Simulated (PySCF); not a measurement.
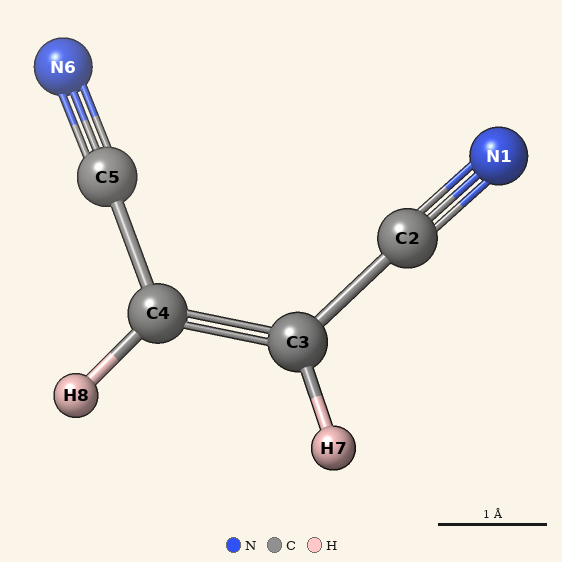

Orthographic view. Atoms fade into the background with distance from the viewer. The computed structure is the end point of a GFN2-xTB optimisation. No frequency run is at hand to confirm it as a minimum.

Write a MOL file (V2000) with the atoms in numerical order, bonds sorted by atom number with the orders drawn, and coordinates in the frame of the picture: x right, y up, z towards the viewer, origin at the mean position.

```
C4H2N2
                    3D

  8  7  0  0  0  0  0  0  0  0999 V2000
    2.3700    1.0300   -0.0400 N   0  0  0  0  0  0  0  0  0  0  0  0
    1.5300    0.2700    0.0800 C   0  0  0  0  0  0  0  0  0  0  0  0
    0.5100   -0.6900    0.2500 C   0  0  0  0  0  0  0  0  0  0  0  0
   -0.7900   -0.4300    0.0400 C   0  0  0  0  0  0  0  0  0  0  0  0
   -1.2600    0.8400   -0.3600 C   0  0  0  0  0  0  0  0  0  0  0  0
   -1.6600    1.8600   -0.6900 N   0  0  0  0  0  0  0  0  0  0  0  0
    0.8400   -1.6800    0.5600 H   0  0  0  0  0  0  0  0  0  0  0  0
   -1.5500   -1.1900    0.1700 H   0  0  0  0  0  0  0  0  0  0  0  0
  1  2  3  0
  2  3  1  0
  3  4  2  0
  3  7  1  0
  4  5  1  0
  4  8  1  0
  5  6  3  0
M  END
```

Run time: the PBE0/pcSseg-1 NMR shielding run behind this (8 atoms in its input) took 7.3 s (wall time) on one thread of Intel Xeon at 2.3 GHz, with a peak memory of 0.54 GiB. The host was shared with other jobs, which can slow a run.
